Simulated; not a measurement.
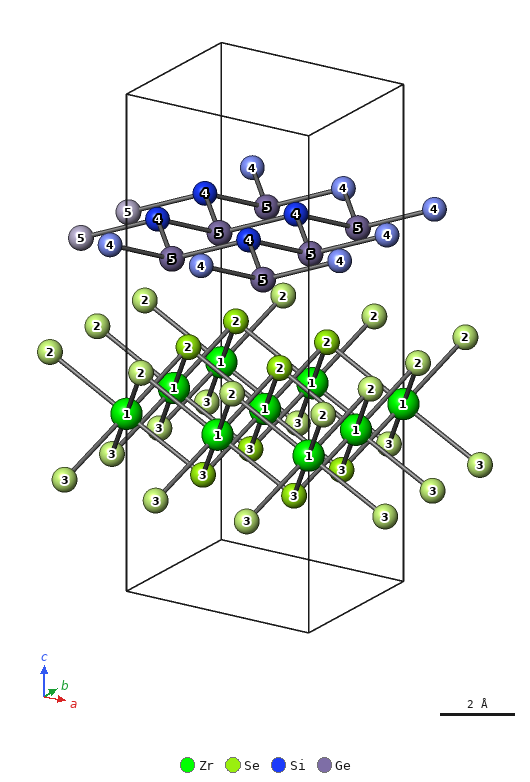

The structure as given in the input (ball-and-stick view of the 2 × 2 repeat of the cell, with the vacuum cut short, seen slightly off an axis; neighbours outside the cell are drawn fainter; atoms are numbered from 1 in the order of the input). An atom can appear more than once, as a periodic image. Near neighbours in the periodic cell (some may lie outside the picture): Zr has 6 Se at 2.70 to 2.72 Å; Se has 3 Zr at 2.70 to 2.72 Å; Si has 3 Ge at 2.31 Å; Ge has 3 Si at 2.31 Å.

Run report: ZrGeSiSe$_{2}$, geometry relaxation (part 1 of 2)

The run: geometry relaxation of ZrGeSiSe$_{2}$ (slab, 5 atoms in the cell). Method and program: DFT PBE+D3(BJ), scalar-relativistic, plane waves, PAW, PAW set soft_1, no spin polarisation.

The input holds or restrains some coordinates. Forces given for the steps count only the free coordinates. Figures and captions count atoms from 1; the log counts them from 0 in places.

**What the program printed**
```
Engine: dft, aarch64-unknown-linux-gnu
Pseudopotentials: kind: paw
Pseudopotential: Zr, paw, valence charge 12, recommended cutoff 420 eV (normal), [file]
Pseudopotential: Se, paw, valence charge 16, recommended cutoff 420 eV (normal), [file]
Pseudopotential: Si, paw, valence charge 4, recommended cutoff 420 eV (normal), [file]
Pseudopotential: Ge, paw, valence charge 14, recommended cutoff 420 eV (normal), [file]
Functional definition: PBE
  parameter kappa = 0.804
  parameter beta = 0.06672455060314922
  exchange = pbe_x(kappa = kappa, mu = beta*pi^2/3)
  correlation = pbe_c(beta = beta)
Crystal: 5 atoms, lattice volume = 271.358 Å³
Basis set: ecut = 420 eV, 5303 PW (Γ), exchange–correlation on 54×54×288 points (8 copies of the dense FFT grid, shifted against one another)
Bands: 38, of which v1, the nominal top of the filled ones, is band 31 counted from 1 (30 counted from 0)
Symmetry: 2 space group operations
Space group: Cm (ITA 8), of the structure as read, at distance tolerance 6.5e-5 Å
k-points: 25 of 81 (time reversal used)
Non-local potential: Zr, projectors of the file, l = 0: 3, l = 1: 2, l = 2: 2, l = 3: 1
Non-local potential: Se, projectors of the file, l = 0: 2, l = 1: 2, l = 2: 3, l = 3: 1
Non-local potential: Si, projectors of the file, l = 0: 2, l = 1: 2, l = 2: 1
Non-local potential: Ge, projectors of the file, l = 0: 2, l = 1: 2, l = 2: 3, l = 3: 1
PAW form: soft (Blöchl's): semilocal exchange-correlation on the pseudo side does not see the compensation charge
PAW one-centre angular grid: Zr, 590 points (default); XC on 64 Gauss nodes
PAW one-centre angular grid: Se, 590 points (default); XC on 64 Gauss nodes
PAW one-centre angular grid: Si, 110 points (default); XC on 64 Gauss nodes
PAW one-centre angular grid: Ge, 590 points (default); XC on 64 Gauss nodes
Initial density: superposition of atomic densities (neutral atoms: chi_scale 0, normalization atom)
Initial wavefunctions: pseudopotential atomic-orbital guess
Functional: x = pbe(κ = 0.804, μ = 0.2195149727645171), c = pbe(β = 0.06672455060314922)
SCF iter   1: F=—  HF=-20057.815554 eV  |F-HF|=—  |Δ(HF+E_count)|=         —  Δρ=2.56e-2  dr2=2.50e0  ethr=3.10e-3  p=-0.000 e·Å  D=-4.59e-8 V/Å  ΔV_dip=0.00 eV  dr2_dipole=3.87e-5  V_vac-E_F(+/−)=5.92/5.92 eV  ⟨swp⟩=7.6  Hψ=4133  notcnv=0
efield: sawtooth ramp at fractional position 0.8517 (placed from the atoms, in the widest stretch of the axis that holds none; the zero of the levels goes with the place), width 0.0400; the density the first Hamiltonian is built on has a dipole p = -0.000 e·Å; the dipole correction subtracts the counter field D = -4.59e-8 V/Å, which shifts the + side's vacuum level by +0.00 eV against the − side's; the planar-averaged density in the ramp window peaks in size at 4.3e-7 e/Å³
preconditioner: auto → LDOS  [insulator: Δε(μ)=0.524 eV  Ē_g=8.073 eV  σ=0.100 eV  W_gap=0.57  n_scr=56 (ndim 8)  ℏωp=11.0 eV  f_vac=0.513  D(μ)=0.83/eV (n_scr^D=4)  ε∞_Penn≈2.9  β→1.0]
SCF iter   2: F=—  HF=-20057.714965 eV  |F-HF|=—  |Δ(HF+E_count)|=   1.01e-1  Δρ=2.05e-2  dr2=1.99e0  ethr=3.10e-3  p=0.025 e·Å  D=1.66e-2 V/Å  ΔV_dip=-0.35 eV  dr2_dipole=2.05e-2  V_vac-E_F(+/−)=4.43/4.78 eV  ⟨swp⟩=3.8  Hψ=2213  notcnv=0  defer=53
SCF iter   3: F=—  HF=-20057.162829 eV  |F-HF|=—  |Δ(HF+E_count)|=   5.52e-1  Δρ=3.61e-3  dr2=8.27e-2  ethr=3.10e-3  p=0.020 e·Å  D=1.33e-2 V/Å  ΔV_dip=-0.28 eV  dr2_dipole=4.03e-4  V_vac-E_F(+/−)=4.83/5.11 eV  ⟨swp⟩=3.1  Hψ=1666  notcnv=0  defer=51
SCF iter   4: F=—  HF=-20057.144908 eV  |F-HF|=—  |Δ(HF+E_count)|=   1.79e-2  Δρ=1.04e-3  dr2=5.79e-3  ethr=1.33e-4  p=0.024 e·Å  D=1.63e-2 V/Å  ΔV_dip=-0.35 eV  dr2_dipole=4.41e-4  V_vac-E_F(+/−)=4.84/5.18 eV  ⟨swp⟩=2.0  Hψ=1905  notcnv=0  defer=53
SCF iter   5: F=—  HF=-20057.143355 eV  |F-HF|=—  |Δ(HF+E_count)|=   1.55e-3  Δρ=2.74e-4  dr2=5.13e-4  ethr=9.34e-6  p=0.019 e·Å  D=1.28e-2 V/Å  ΔV_dip=-0.27 eV  dr2_dipole=4.11e-6  V_vac-E_F(+/−)=4.84/5.11 eV  ⟨swp⟩=2.9  Hψ=1658  notcnv=0  defer=53
SCF iter   6: F=—  HF=-20057.143364 eV  |F-HF|=—  |Δ(HF+E_count)|=   8.91e-6  Δρ=1.27e-4  dr2=1.87e-4  ethr=8.27e-7  p=0.022 e·Å  D=1.44e-2 V/Å  ΔV_dip=-0.31 eV  dr2_dipole=3.41e-5  V_vac-E_F(+/−)=4.81/5.12 eV  ⟨swp⟩=2.3  Hψ=1294  notcnv=0  defer=53
SCF iter   7: F=—  HF=-20057.143439 eV  |F-HF|=—  |Δ(HF+E_count)|=   7.52e-5  Δρ=4.17e-5  dr2=6.10e-6  ethr=3.01e-7  p=0.021 e·Å  D=1.39e-2 V/Å  ΔV_dip=-0.30 eV  dr2_dipole=2.05e-7  V_vac-E_F(+/−)=4.83/5.12 eV  ⟨swp⟩=2.0  Hψ=1109  notcnv=0  defer=53
SCF iter   8: F=—  HF=-20057.143440 eV  |F-HF|=—  |Δ(HF+E_count)|=   1.22e-6  Δρ=1.52e-5  dr2=4.56e-7  ethr=9.85e-9  p=0.021 e·Å  D=1.38e-2 V/Å  ΔV_dip=-0.29 eV  dr2_dipole=1.14e-8  V_vac-E_F(+/−)=4.82/5.12 eV  ⟨swp⟩=3.0  Hψ=1754  notcnv=0  defer=53
SCF iter   9: F=-20057.143441 eV  HF=-20057.143441 eV  |F-HF|=6.09e-8  |Δ(HF+E_count)|=   6.32e-7  Δρ=5.11e-6  dr2=8.70e-8  ethr=3.63e-10  p=0.021 e·Å  D=1.38e-2 V/Å  ΔV_dip=-0.29 eV  dr2_dipole=9.94e-9  V_vac-E_F(+/−)=4.82/5.12 eV  ⟨swp⟩=13.6  Hψ=4684  notcnv=0
SCF 1 converged in 9 iterations: F = -20057.143441 eV  dr2 = 8.70e-8
  greatest PAW one-centre occupation: 1.000 electrons in one spin orbital (limit 2), on the Se atom at site 1 (counted from 0), in its partial waves of l = 2
relax step   1: F+E_penalty+E_count = -20057.14344105 eV  Δ(F+E_penalty+E_count) = +0.000e0 eV  max|allowed force component| = 2.832e-2 eV/Å  Δτ_max = 0.0000 Å  (9 SCF iters, dr2 threshold 2.25e-7 eV, accepted)
Initial density: handed on by an earlier stage of this run
Initial wavefunctions: those handed on with the density
iter 1 solved again at ethr=3.52e-5 eV; its pass at ethr=3.10e-3 eV (dr2=2.18e-2 eV) is discarded
SCF iter   1: F=—  HF=-20057.146290 eV  |F-HF|=—  |Δ(HF+E_count)|=         —  Δρ=2.59e-3  dr2=2.29e-2  ethr=3.52e-5  p=0.021 e·Å  D=1.38e-2 V/Å  ΔV_dip=-0.29 eV  dr2_dipole=1.90e-3  V_vac-E_F(+/−)=4.82/5.11 eV  ⟨swp⟩=1.0  Hψ=3152  notcnv=0  defer=48
efield: sawtooth ramp at fractional position 0.8517 (handed on by an earlier solve), width 0.0400; the density the first Hamiltonian is built on has a dipole p = 0.021 e·Å; the dipole correction subtracts the counter field D = 1.38e-2 V/Å, which shifts the + side's vacuum level by -0.29 eV against the − side's; the planar-averaged density in the ramp window peaks in size at 2.4e-6 e/Å³
preconditioner: auto → LDOS  [insulator: Δε(μ)=0.326 eV  Ē_g=7.607 eV  σ=0.100 eV  W_gap=0.54  n_scr=56 (ndim 8)  ℏωp=11.0 eV  f_vac=0.520  D(μ)=0.80/eV (n_scr^D=4)  ε∞_Penn≈3.1  β→1.0]
SCF iter   2: F=—  HF=-20057.158643 eV  |F-HF|=—  |Δ(HF+E_count)|=   1.24e-2  Δρ=2.36e-3  dr2=9.13e-2  ethr=3.52e-5  p=0.004 e·Å  D=2.89e-3 V/Å  ΔV_dip=-0.06 eV  dr2_dipole=1.34e-2  V_vac-E_F(+/−)=5.02/5.08 eV  ⟨swp⟩=2.9  Hψ=1532  notcnv=0  defer=48  recentre
SCF iter   3: F=—  HF=-20057.143139 eV  |F-HF|=—  |Δ(HF+E_count)|=   1.55e-2  Δρ=9.49e-4  dr2=4.55e-3  ethr=3.52e-5  p=0.023 e·Å  D=1.51e-2 V/Å  ΔV_dip=-0.32 eV  dr2_dipole=3.89e-4  V_vac-E_F(+/−)=4.78/5.10 eV  ⟨swp⟩=2.6  Hψ=1456  notcnv=0  defer=48
SCF iter   4: F=—  HF=-20057.142633 eV  |F-HF|=—  |Δ(HF+E_count)|=   5.06e-4  Δρ=1.21e-4  dr2=6.59e-5  ethr=7.34e-6  p=0.022 e·Å  D=1.45e-2 V/Å  ΔV_dip=-0.31 eV  dr2_dipole=6.88e-6  V_vac-E_F(+/−)=4.79/5.10 eV  ⟨swp⟩=2.0  Hψ=1318  notcnv=0  defer=48
SCF iter   5: F=—  HF=-20057.142634 eV  |F-HF|=—  |Δ(HF+E_count)|=   7.15e-7  Δρ=4.30e-5  dr2=9.30e-6  ethr=1.06e-7  p=0.022 e·Å  D=1.44e-2 V/Å  ΔV_dip=-0.31 eV  dr2_dipole=2.16e-7  V_vac-E_F(+/−)=4.79/5.10 eV  ⟨swp⟩=2.1  Hψ=1329  notcnv=0  defer=48
SCF iter   6: F=—  HF=-20057.142699 eV  |F-HF|=—  |Δ(HF+E_count)|=   6.47e-5  Δρ=1.44e-5  dr2=6.42e-7  ethr=1.50e-8  p=0.022 e·Å  D=1.45e-2 V/Å  ΔV_dip=-0.31 eV  dr2_dipole=7.73e-8  V_vac-E_F(+/−)=4.79/5.10 eV  ⟨swp⟩=2.2  Hψ=1212  notcnv=0  defer=49
iter 7 did not close the SCF: its close was put off until two iterations running show no level that it waits for move by more than its bar (scf_convergence_deferred on its scf_iter line)
SCF iter   7: F=-20057.142699 eV  HF=-20057.142699 eV  |F-HF|=2.66e-8  |Δ(HF+E_count)|=   1.19e-7  Δρ=3.68e-6  dr2=2.84e-8  ethr=8.09e-11  p=0.022 e·Å  D=1.45e-2 V/Å  ΔV_dip=-0.31 eV  dr2_dipole=5.22e-11  V_vac-E_F(+/−)=4.79/5.10 eV  ⟨swp⟩=11.2  Hψ=5060  notcnv=0
iter 8 did not close the SCF: its close was put off until two iterations running show no level that it waits for move by more than its bar (scf_convergence_deferred on its scf_iter line)
SCF iter   8: F=-20057.142699 eV  HF=-20057.142699 eV  |F-HF|=8.18e-9  |Δ(HF+E_count)|=   3.13e-8  Δρ=9.27e-7  dr2=1.87e-9  ethr=4.59e-11  p=0.022 e·Å  D=1.44e-2 V/Å  ΔV_dip=-0.31 eV  dr2_dipole=1.53e-10  V_vac-E_F(+/−)=4.79/5.10 eV  ⟨swp⟩=3.0  Hψ=3245  notcnv=0
SCF iter   9: F=-20057.142699 eV  HF=-20057.142699 eV  |F-HF|=1.80e-9  |Δ(HF+E_count)|=   7.09e-9  Δρ=3.06e-7  dr2=2.49e-10  ethr=3.02e-12  p=0.022 e·Å  D=1.44e-2 V/Å  ΔV_dip=-0.31 eV  dr2_dipole=7.69e-12  V_vac-E_F(+/−)=4.79/5.10 eV  ⟨swp⟩=2.2  Hψ=2544  notcnv=0
SCF 2 converged in 9 iterations: F = -20057.142699 eV  dr2 = 2.49e-10
relax step   2: F+E_penalty+E_count = -20057.14269878 eV  Δ(F+E_penalty+E_count) = +7.423e-4 eV  max|allowed force component| = 5.677e-2 eV/Å  Δτ_max = 0.0802 Å  (9 SCF iters, dr2 threshold 5.01e-8 eV, rejected (line search))
SCF iter   1: F=—  HF=-20057.145046 eV  |F-HF|=—  |Δ(HF+E_count)|=         —  Δρ=1.45e-3  dr2=7.07e-3  ethr=1.18e-4  p=0.022 e·Å  D=1.44e-2 V/Å  ΔV_dip=-0.31 eV  dr2_dipole=6.31e-4  V_vac-E_F(+/−)=4.79/5.10 eV  ⟨swp⟩=3.4  Hψ=1829  notcnv=0  defer=54
efield: sawtooth ramp at fractional position 0.8517 (handed on by an earlier solve), width 0.0400; the density the first Hamiltonian is built on has a dipole p = 0.022 e·Å; the dipole correction subtracts the counter field D = 1.44e-2 V/Å, which shifts the + side's vacuum level by -0.31 eV against the − side's; the planar-averaged density in the ramp window peaks in size at 7.0e-7 e/Å³
preconditioner: auto → LDOS  [insulator: Δε(μ)=0.321 eV  Ē_g=7.610 eV  σ=0.100 eV  W_gap=0.50  n_scr=56 (ndim 8)  ℏωp=11.0 eV  f_vac=0.523  D(μ)=0.77/eV (n_scr^D=4)  ε∞_Penn≈3.1  β→1.0]
SCF iter   2: F=—  HF=-20057.148951 eV  |F-HF|=—  |Δ(HF+E_count)|=   3.90e-3  Δρ=1.30e-3  dr2=2.89e-2  ethr=1.14e-5  p=0.032 e·Å  D=2.12e-2 V/Å  ΔV_dip=-0.45 eV  dr2_dipole=5.00e-3  V_vac-E_F(+/−)=4.68/5.13 eV  ⟨swp⟩=2.4  Hψ=1684  notcnv=0  defer=54
SCF iter   3: F=—  HF=-20057.144123 eV  |F-HF|=—  |Δ(HF+E_count)|=   4.83e-3  Δρ=2.73e-4  dr2=1.07e-3  ethr=1.14e-5  p=0.020 e·Å  D=1.32e-2 V/Å  ΔV_dip=-0.28 eV  dr2_dipole=1.59e-5  V_vac-E_F(+/−)=4.84/5.12 eV  ⟨swp⟩=2.3  Hψ=1381  notcnv=0  defer=54
SCF iter   4: F=—  HF=-20057.143978 eV  |F-HF|=—  |Δ(HF+E_count)|=   1.45e-4  Δρ=7.92e-5  dr2=1.00e-4  ethr=1.72e-6  p=0.021 e·Å  D=1.38e-2 V/Å  ΔV_dip=-0.29 eV  dr2_dipole=2.82e-5  V_vac-E_F(+/−)=4.82/5.11 eV  ⟨swp⟩=2.0  Hψ=1126  notcnv=0  defer=54
SCF iter   5: F=—  HF=-20057.143962 eV  |F-HF|=—  |Δ(HF+E_count)|=   1.62e-5  Δρ=1.83e-5  dr2=1.45e-6  ethr=1.62e-7  p=0.021 e·Å  D=1.42e-2 V/Å  ΔV_dip=-0.30 eV  dr2_dipole=2.39e-8  V_vac-E_F(+/−)=4.81/5.11 eV  ⟨swp⟩=2.0  Hψ=1320  notcnv=0  defer=54
SCF iter   6: F=—  HF=-20057.144032 eV  |F-HF|=—  |Δ(HF+E_count)|=   6.99e-5  Δρ=6.63e-6  dr2=2.50e-7  ethr=2.34e-9  p=0.021 e·Å  D=1.42e-2 V/Å  ΔV_dip=-0.30 eV  dr2_dipole=2.05e-8  V_vac-E_F(+/−)=4.81/5.11 eV  ⟨swp⟩=2.1  Hψ=1680  notcnv=0  defer=54
iter 7 did not close the SCF: its close was put off until two iterations running show no level that it waits for move by more than its bar (scf_convergence_deferred on its scf_iter line)
SCF iter   7: F=-20057.144032 eV  HF=-20057.144032 eV  |F-HF|=5.40e-9  |Δ(HF+E_count)|=   8.08e-9  Δρ=2.06e-6  dr2=1.07e-8  ethr=8.09e-11  p=0.021 e·Å  D=1.42e-2 V/Å  ΔV_dip=-0.30 eV  dr2_dipole=6.57e-11  V_vac-E_F(+/−)=4.81/5.11 eV  ⟨swp⟩=12.6  Hψ=4619  notcnv=0
iter 8 did not close the SCF: its close was put off until two iterations running show no level that it waits for move by more than its bar (scf_convergence_deferred on its scf_iter line)
SCF iter   8: F=-20057.144032 eV  HF=-20057.144032 eV  |F-HF|=4.12e-9  |Δ(HF+E_count)|=   9.40e-9  Δρ=6.08e-7  dr2=1.30e-9  ethr=1.73e-11  p=0.021 e·Å  D=1.42e-2 V/Å  ΔV_dip=-0.30 eV  dr2_dipole=3.70e-11  V_vac-E_F(+/−)=4.81/5.11 eV  ⟨swp⟩=2.5  Hψ=3161  notcnv=0
SCF iter   9: F=-20057.144032 eV  HF=-20057.144032 eV  |F-HF|=9.31e-10  |Δ(HF+E_count)|=   3.80e-9  Δρ=1.93e-7  dr2=1.16e-10  ethr=2.10e-12  p=0.021 e·Å  D=1.42e-2 V/Å  ΔV_dip=-0.30 eV  dr2_dipole=1.52e-12  V_vac-E_F(+/−)=4.81/5.11 eV  ⟨swp⟩=2.0  Hψ=2273  notcnv=0
SCF 3 converged in 9 iterations: F = -20057.144032 eV  dr2 = 1.16e-10
relax step   3: F+E_penalty+E_count = -20057.14403191 eV  Δ(F+E_penalty+E_count) = -5.909e-4 eV  max|allowed force component| = 3.124e-3 eV/Å  Δτ_max = 0.0357 Å  (9 SCF iters, dr2 threshold 5.01e-8 eV, accepted)
```

A run of the PBE+D3(BJ) relaxation behind this (5 atoms in its input) took 1.7 min of wall time on one thread of Arm Neoverse V2, with a peak memory of 0.58 GiB. Command: `dft run input.yaml --threads 1 --pin off --max-ram 3072MiB --backend cpu --events-out ev --progress --plain --runs-dir out`. The host was shared with other jobs. The program was a development build.
